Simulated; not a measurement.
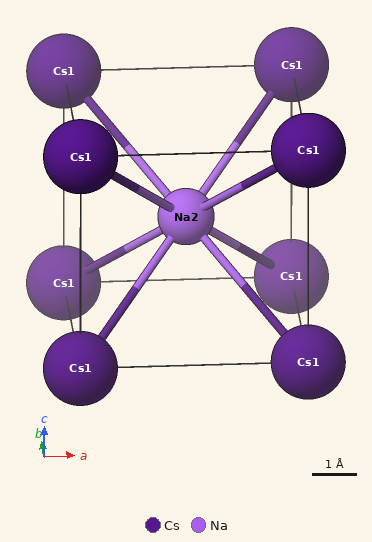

Figure 1. The input geometry (ball-and-stick view of the cell of the calculation, seen at an oblique angle; atoms are numbered from 1 in the order of the input). An atom can appear more than once, as a periodic image. Near neighbours in the periodic cell (some may lie outside the picture): Cs has 8 Na at 4.50 to 4.51 Å; Na has 8 Cs at 4.50 to 4.51 Å.

# Run report: CsNa, single-point calculation

CsNa (2 atoms in the cell), computed with DFT r2SCAN, scalar-relativistic, plane waves, PAW, no spin polarisation.

The structure was made by a generator, so it may or may not be a known phase. Figures and captions count atoms from 1; the log counts them from 0 in places.

The input:
```yaml
crystal:
  lattice:
    - [3.6751371613, 2.1218414294, 3.0041913663]
    - [-3.6751371613, 2.1218414294, 3.0041913663]
    - [0.0, -4.2436828587, 3.0041913663]
  atoms:
    - { symbol: Cs, position: [0.0, 0.0, 0.0] }
    - { symbol: Na, position: [0.5, 0.5, 0.5] }
basis:
  ecutwfc: 500
kpoints:
  mp_grid: { grid: [12, 12, 12] }
  band_path:
    path:
      - [[0.0, 0.0, 0.0], [0.5, 0.5, 0.5], [0.50076614, 0.49923386, 0.5]]
      - [[0.5, -0.49923386, 0.49923386], [0.5, 0.0, 0.0], [0.0, 0.0, 0.0], [0.49961693, -0.49961693, 0.0]]
      - [[0.50038307, 0.0, 0.49961693], [0.5, 0.0, 0.5], [0.0, 0.0, 0.0]]
    npoints: 14
hamiltonian:
  xc: r2scan
scf:
  occupations: { method: gaussian, width: 0.1 }
  n_extra_bands: 6
output:
  forces: true
  stress: true
  eigenvalues: true
  populations: true
  dos: { projected: true, de: 0.02, nscf_kmesh: { grid: [15, 15, 15] } }
  bader: true
  write_density: true
  write_potential: true
  elf: true
  volumetric_format: npy
```

Run on 1 thread of AMD EPYC (Zen 5), 16 GiB of memory available, shared host.

Launched with:
```bash
dft run input.yaml --threads 1 --pin off --max-ram 2560MiB --backend cpu --events-out ev --progress --plain --runs-dir out
```

The program's output:
```
scf.n_extra_bands = 6 over 9 filled bands (N_el = 18.0): the run solves 15 bands
Engine: dft, x86_64-unknown-linux-gnu
Pseudopotentials: kind: paw
Pseudopotential: Cs, paw, valence charge 9, recommended cutoff 500 eV (meta_gga), Cs.paw
Pseudopotential: Na, paw, valence charge 9, recommended cutoff 500 eV (meta_gga), Na.paw
Functional definition: r2SCAN
  parameter k0 = 0.174
  parameter k1 = 0.065
  parameter a1 = 4.9479
  exchange = r2scan_x(k0 = k0, k1 = k1, a1 = a1)
  correlation = r2scan_c
Crystal: 2 atoms, lattice volume = 140.561 Å³
Basis set: ecut = 500 eV, 3575 PW (Γ), exchange–correlation on 160×160×160 points (64 copies of the dense FFT grid, shifted against one another)
Bands: 15, of which v1, the nominal top of the filled ones, is band 9 counted from 1 (8 counted from 0)
Symmetry: 12 space group operations
Space group: R-3m (ITA 166), of the structure as read, at distance tolerance 5.2e-5 Å
k-points: 189 of 1728
Non-local potential: Cs, projectors of the file, l = 0: 3, l = 1: 2, l = 2: 2, l = 3: 2
Non-local potential: Na, projectors of the file, l = 0: 3, l = 1: 2, l = 2: 1
PAW form: soft (Blöchl's): semilocal exchange-correlation on the pseudo side does not see the compensation charge
PAW frozen core: Cs, regenerated for the run's functional (the file was generated under x = pbe(κ = 0.804, μ = 0.2195149727645171), c = pbe(β = 0.06672455060314922))
PAW frozen core: Na, regenerated for the run's functional (the file was generated under x = pbe(κ = 0.804, μ = 0.2195149727645171), c = pbe(β = 0.06672455060314922))
PAW one-centre angular grid: Cs, 302 points (default); XC on 160 Gauss nodes
PAW one-centre angular grid: Na, 302 points (default); XC on 339 of its mesh's 2595 points in the sphere
Initial density: superposition of atomic densities (neutral atoms: chi_scale 0, normalization atom), corrected by the library's trained network
Initial wavefunctions: pseudopotential atomic-orbital guess
Functional: x = r2scan, c = r2scan; τ floored in thin density (d = 2e-4 eV/Å³)
SCF iter   1: F=—  HF=-7174.498833 eV  |F-HF|=—  |Δ(HF+E_count)|=         —  Δρ=4.50e-3  dr2=3.74e-2  dr2_τ=3.43e-4  ethr=1.77e-3  ⟨swp⟩=6.1  Hψ=17760  notcnv=0
preconditioner: auto → Kerker (q_TF=auto, 1.937 Å⁻¹)  [metal: Δε(μ)=0.012 eV  Ē_g=3.565 eV  σ=0.100 eV  W_gap=0.07  n_scr=18 (ndim 8)  ℏωp=4.4 eV  f_vac=0.000  D(μ)=0.99/eV (n_scr^D=0)]
SCF iter   2: F=—  HF=-7174.495772 eV  |F-HF|=—  |Δ(HF+E_count)|=   3.06e-3  Δρ=2.05e-3  dr2=1.96e-2  dr2_τ=3.18e-4  ethr=2.08e-4  ⟨swp⟩=3.0  Hψ=6876  notcnv=0  defer=238
SCF iter   3: F=—  HF=-7174.493915 eV  |F-HF|=—  |Δ(HF+E_count)|=   1.86e-3  Δρ=9.80e-4  dr2=7.48e-3  dr2_τ=3.69e-5  ethr=1.09e-4  ⟨swp⟩=2.0  Hψ=4095  notcnv=0  defer=238
SCF iter   4: F=—  HF=-7174.493111 eV  |F-HF|=—  |Δ(HF+E_count)|=   8.04e-4  Δρ=3.15e-4  dr2=3.18e-4  dr2_τ=1.70e-5  ethr=4.15e-5  ⟨swp⟩=2.9  Hψ=4125  notcnv=0  defer=238
SCF iter   5: F=—  HF=-7174.493114 eV  |F-HF|=—  |Δ(HF+E_count)|=   2.79e-6  Δρ=5.16e-5  dr2=3.92e-6  dr2_τ=2.81e-7  ethr=1.77e-6  ⟨swp⟩=2.7  Hψ=4090  notcnv=0  defer=238
SCF iter   6: F=—  HF=-7174.493117 eV  |F-HF|=—  |Δ(HF+E_count)|=   2.85e-6  Δρ=9.16e-6  dr2=1.81e-7  dr2_τ=5.66e-9  ethr=2.18e-8  ⟨swp⟩=2.0  Hψ=3654  notcnv=0  defer=238
SCF iter   7: F=-7174.493118 eV  HF=-7174.493118 eV  |F-HF|=3.51e-8  |Δ(HF+E_count)|=   4.64e-7  Δρ=2.70e-6  dr2=1.67e-8  dr2_τ=8.62e-10  ethr=5.56e-10  ⟨swp⟩=14.3  Hψ=19951  notcnv=0
SCF 1 converged in 7 iterations: F = -7174.493118 eV  dr2 = 1.67e-8
  greatest PAW one-centre occupation: 1.000 electrons in one spin orbital (limit 2), on the Na atom at site 1 (counted from 0), in its partial waves of l = 0
NSCF: frozen V_eff on 101 k-points
NSCF: frozen V_eff on 344 k-points
SCF converged after 7 iterations
Free energy (F): -7174.493118 eV
Harris-Foulkes:  -7174.493118 eV  (|F-HF|=3.51e-8)
Internal energy: -7174.488426 eV  (E = F + TS)
E sigma→0 (E₀):  -7174.490772 eV
Entropy (-TS):   -0.004691 eV (-2.346 meV/atom)
Fermi energy:    2.310021 eV
--- Per-component energies (eV) ---
  E_band       = -341.526647
  E_kinetic    = 261.400157
  E_local      = -1916.302927  (includes V_loc(G=0)·N_el)
  E_nonlocal   = 145.115671
  E_hartree    = 709.546066
  E_xc         = -196.821937
  E_vxc        = -189.560099  (∫ρ·V_xc dr)
  E_paw        = -5361.070586  (= ΣΔE_a)
  E_vpaw       = -72.824874  (= ΣTr[D̂ρ^β])
  E_aug_tail   = -0.000001  (compensation charges beyond the density's cutoff)
  E_vtau       = 11.552056  (kinetic-family band-sum trace: ∫τ·v_τ [+ j·A + Jᵃ·Aᵃ] dr)
  E_ewald      = -816.378482
  E_core_change = 0.023612  (= ΣΔE_core)
  E_smearing   = -0.004691  (= −TS)
  E_closure    = 0.000000  (closes the sum)
  Σ components = -7174.493118   (vs F -7174.493118, Δ=0.00e0)
--- Forces (eV/Å), atoms counted from 1 ---
  atom   1  Cs     0.00000000     0.00000000     0.00000000
  atom   2  Na    -0.00000000     0.00000000     0.00000000
  max |Σ_I F_I| component: 6.57e-32 eV/Å
--- Stress (GPa, compression-positive) ---
        0.155652       0.000000       0.000000
       -0.000000       0.155652      -0.000000
        0.000000      -0.000000       0.148248
  P = ⅓ Tr σ = 0.1532 GPa (1.532 kbar)
--- Band table (eV; the first three rows and the last of 189) ---
  k-point 0: bands = ["-53.3588", "-23.7705", "-23.7705", "-23.7704", "-22.0538", "-8.4649", "-8.4649", "-8.4648", "0.0957", "4.0113", "4.0113", "6.1449", "6.1459", "6.1459", "6.9441"]
  k-point 1: bands = ["-53.3588", "-23.7706", "-23.7705", "-23.7704", "-22.0535", "-8.4734", "-8.4642", "-8.4641", "0.1482", "3.9534", "4.0433", "6.0064", "6.0067", "6.0558", "6.9610"]
  k-point 2: bands = ["-53.3588", "-23.7706", "-23.7705", "-23.7704", "-22.0527", "-8.4964", "-8.4621", "-8.4620", "0.3028", "3.7352", "4.1369", "5.7408", "5.7423", "5.9919", "7.0060"]
  k-point 188: bands = ["-53.3588", "-23.7709", "-23.7709", "-23.7708", "-22.0411", "-8.5524", "-8.5523", "-8.5523", "2.9752", "2.9787", "2.9787", "4.0619", "5.8268", "5.8349", "5.8349"]
--- Löwdin populations: 2 sites ---
  site symbol       q [e]
     0     Cs      8.5956
     1     Na      9.3141
  spilling = 0.005021 (of n_electrons = 18.000000)
--- Bader charges: 2 sites ---
  site symbol  charge [e]  shift [e]
     0     Cs      0.5248     0.0000
     1     Na     -0.5248     0.0000
  estimated error of the sums over rays = 6.7e-5 e
```

File bader_charges.tsv:
```
# site	symbol	x_ang	y_ang	z_ang	partial_charge_e	electrons	volume_ang3	relative_density_drop	shared_charge_e	partial_wave_shift_e
# quadrature_error_electrons = 6.7e-5
0	Cs	0.0000	0.0000	0.0000	0.52478	54.47522	61.25	-	0.52478	0.00000
1	Na	0.0000	0.0000	4.5063	-0.52478	11.52478	79.32	-	-0.52478	0.00000
```

File populations.tsv:
```
# site	symbol	l	j	q
# orbitals = lowdin
# n_electrons = 18.000000
# spilling = 0.005021
0	Cs	0_5S	-	1.989937
0	Cs	0_6S	-	0.617388
0	Cs	1_5P	-	5.988243
1	Na	0_2S	-	1.995800
1	Na	0_3S	-	1.319097
1	Na	1_2P	-	5.999156
```

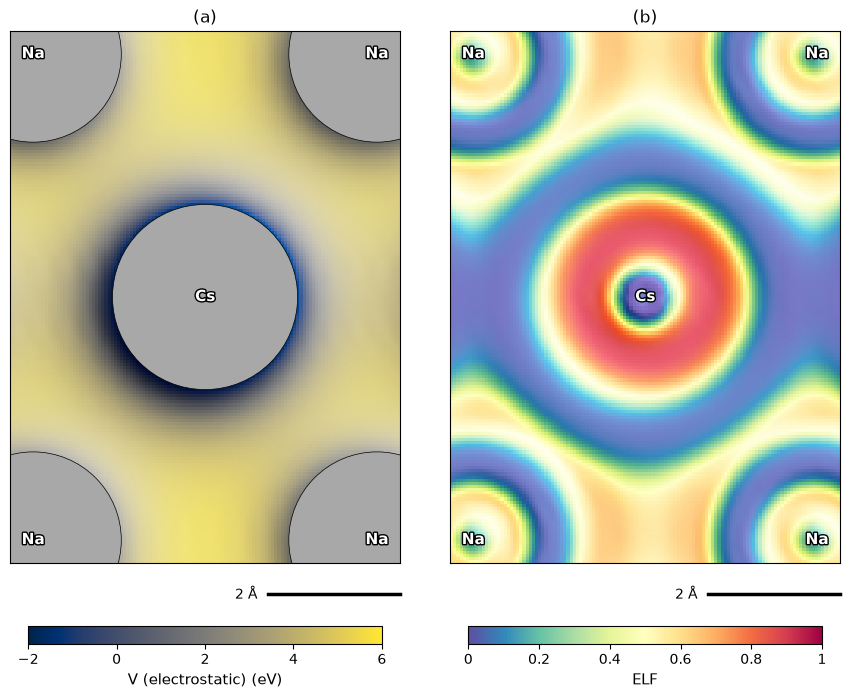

Figure 2. (a) electrostatic potential (local pseudopotential plus Hartree) felt by an electron; (b) electron localisation function on the (011̄) plane of the conventional cell. Grey discs, where drawn, cover atomic cores. The section cuts through Cs and Na sites. Cs–Na (4.50 Å): the ELF is about 0.10 at the midpoint; no localised pair between them. The strong features right at Cs and Na lie inside the PAW spheres (semicore, d or f shells) and say nothing about bonding. Outside the cores the potential energy rises away from the atoms and is highest about 2.5 Å from the nearest atoms; outside the discs it spans about 7 eV, and its zero is arbitrary. The fields are those of the smooth PAW valence density.

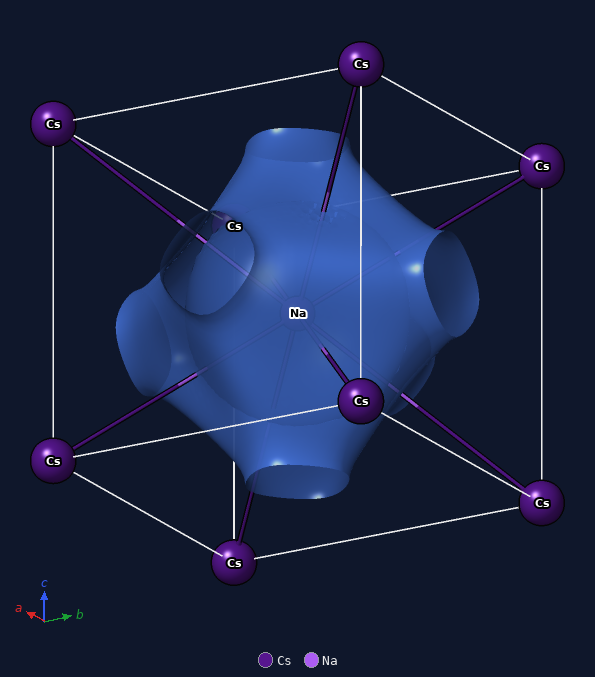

Figure 3. Isosurface of the electron localisation function at 0.45 (blue), seen at an oblique angle. Core shells and regions of very low density are left out. Sticks mark near contacts. The outline is the cell set on symmetry axes. Values along the shortest contacts: Cs–Na (4.50 Å): the ELF is about 0.10 at the midpoint (no shared electron pair).

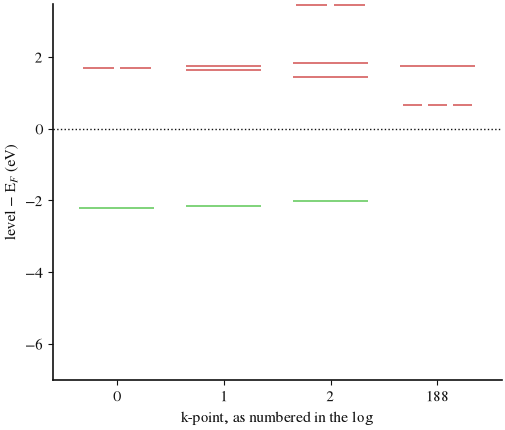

Figure 4. Kohn–Sham levels near the Fermi level (dotted) at the few k-points that the log prints; levels within 0.02 eV of each other stand side by side. The system is metallic on the full mesh.

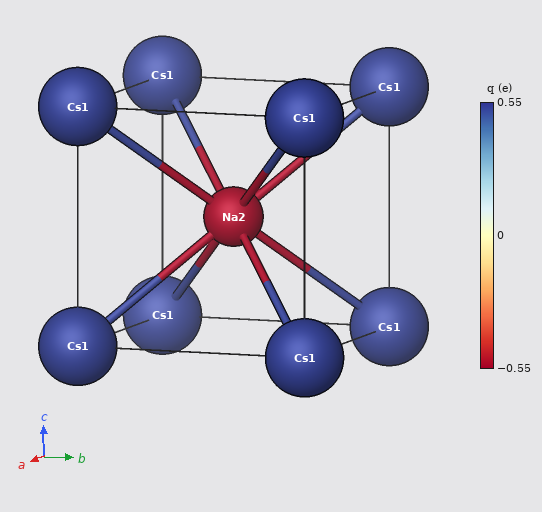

Figure 5. Bader charges, as the colour of each atom (ball-and-stick view of the cell of the calculation, seen slightly off an axis; atoms are numbered from 1 in the order of the input). By element: Cs +0.52 and Na −0.52 e.

Summary:

- outcome: converged
- space group (tolerance 0.01 Å): Pm-3m (221)
- electrons treated: 18
- free energy: −7174.4931 eV
- Fermi energy: 2.310 eV
- gap on the k-point mesh: none (metallic)
- pressure: 0.15 GPa
- largest force (length of the vector): under 0.001 eV/Å
- wall time: 31 s
- peak memory: 1.1 GiB
